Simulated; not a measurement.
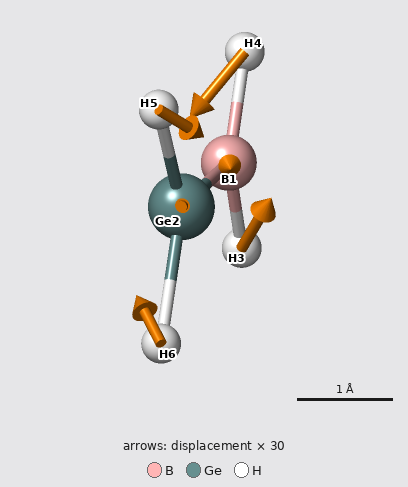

A relaxation of BGeH4 (multiplicity 2). The starting structure is drawn; orange arrows show the displacements, magnified 30 times. The two geometries are superimposed by the best rigid fit.

Style: ball-and-stick. Shown from a free direction.

The calculation used UKS PBE0-D4/def2-TZVP.

Input
```yaml
crystal:
  periodic: [false, false, false]
  atoms:
    - {symbol: B, position_ang: [-0.120087, -0.879441, -0.046803]}
    - {symbol: Ge, position_ang: [-0.034435, 1.105050, -0.041412]}
    - {symbol: H, position_ang: [-0.840584, -1.433873, 0.757368]}
    - {symbol: H, position_ang: [0.558379, -1.490660, -0.846794]}
    - {symbol: H, position_ang: [0.811870, 1.967747, -1.016283]}
    - {symbol: H, position_ang: [-0.805636, 2.031964, 0.936853]}
basis:
  gaussian: {orbitals: def2-TZVP}
magnetization: {spin_polarized: true, initial_magnetization: 1}
hamiltonian: {xc: pbe0, dispersion: d4}
relax: {f_tol: 0.005, max_steps: 200}
```

Launched with:
```bash
dft run in.yaml --threads 2 --pin off --events-out ev --progress --plain --max-ram 4352MiB
```

Q: What did the optimiser do to the structure, and how much energy did it gain?

A: After 3 geometry steps the energy has fallen by 1.69 kJ/mol. Largest force component: 0.34 eV/Å at the start, 0.0012 eV/Å at the end. The largest move after the best rigid fit is that of H4, 0.031 Å. Largest moves by element: H 0.031 Å, B 0.010 Å, Ge 0.004 Å. Some distances before and after: B1–H3 1.214 → 1.193 Å, Ge2–H5 1.553 → 1.536 Å, B1–Ge2 1.986 → 1.973 Å.

The PBE0-D4/def2-TZVP run behind this (6 atoms in its input) took 22 s on 2 threads of Intel Xeon at 2.5 GHz. The host was shared, so the time is rough. The program was a development build.
